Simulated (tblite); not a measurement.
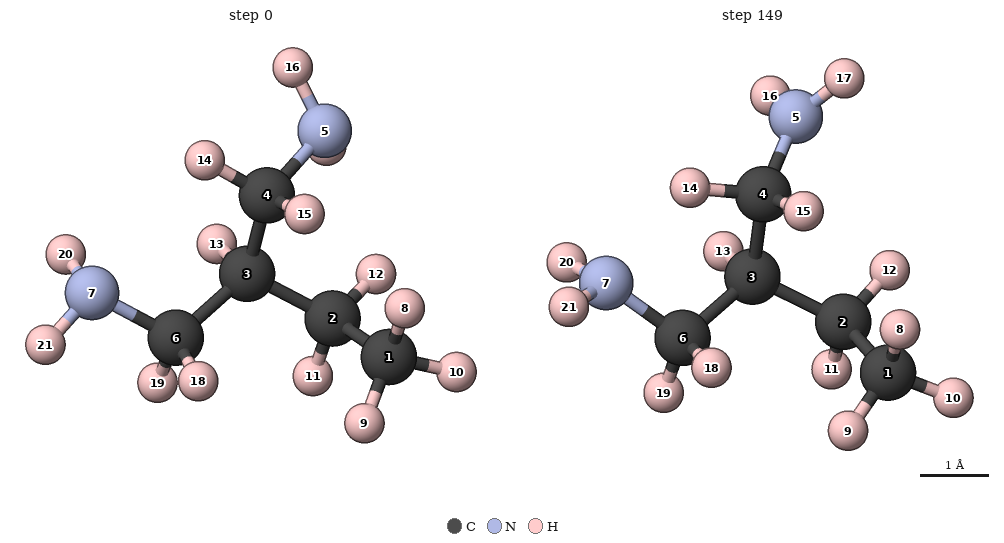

The structure of C5H14N2 (charge +1, multiplicity 2) before (left) and after (right) a relaxation, at one scale.

A ball-and-stick model, seen face on.

The calculation used GFN2-xTB geometry optimisation, gas phase in tblite 0.8.0. 

### What changed between the two?

After 149 geometry steps the energy has fallen by 1.099 eV. The atom that moves furthest after the best rigid fit is H17 (1.75 Å). By element the largest moves are H 1.75 Å, N 0.50 Å, C 0.24 Å. Among the contacts that change: C3–C4 1.487 → 1.557 Å, C4–N5 1.444 → 1.384 Å, C2–C3 1.482 → 1.531 Å, N5–H16 1.052 → 1.007 Å. Among the angles between lasting bonds that change: C3–C4–H14 113.4° → 98.9°, C4–N5–H16 106.1° → 120.4°, C4–N5–H17 109.2° → 121.8°. Among other motions, groups turn about C6–N7 by about 20°. The run took 0.85 s on 1 thread of Arm Neoverse V2, on a shared host.
